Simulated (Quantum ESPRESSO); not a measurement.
# Energy and gap at +3 % biaxial strain: 1T-SrCl2, 1 layer

Method. Quantum ESPRESSO 7.5 driven by ASE, PBE, GBRV ultrasoft, ESM (bc1); atomic heights clamped; cell area 17.161 Å² at zero strain.

| strain (%) | energy (meV a cell) | gap on the mesh (eV) |
| --- | --- | --- |
| −3 | 45.19 | 6.028 |
| −1.5 | 10.32 | 5.896 |
| 0 | 0.00 | 5.767 |
| +1.5 | 11.57 | 5.639 |

One more run was made and is withheld. What are energy and gap at +3 %, and how stiff is the sheet?

**Worked estimate.** About zero, E'' = (10.32 + 11.57 − 2 × 0.00)/1.5² = 9.73 meV per %² and E' = (11.57 − 10.32)/3 = 0.42 meV per %. With E = A K ε², where K = (C11 + C22)/2 + C12 (C11 + C12 for a hexagonal sheet), K = 9.73 × 10/(2 × 17.161) × 16.02 = 45 N/m. The parabola gives E(+3 %) = 0.00 + 3 × (0.42) + 4.5 × 9.73 = 45.0 meV. Continuing the last slope, the gap is 2 × 5.639 − 5.767 = 5.511 eV.

**The withheld run.** E = 42.6 meV and the gap 5.513 eV. The parabola misses by +2.4 meV, too high, since bonds soften under tension. The gap's line misses by −0.002 eV.

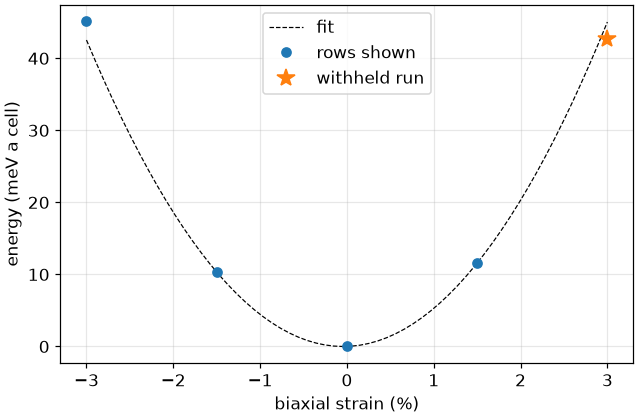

The rows shown, the fit and the withheld run.

Caveats: Clamped heights stiffen sheets with several planes. Semilocal gap, no spin-orbit coupling.

The run (Quantum ESPRESSO, whole script of 5 runs, PBE, SrCl2, k-mesh 12×12×1, cutoff 40 Ry) took 7.5 min on 2 MPI ranks of Arm Neoverse V2, shared host.
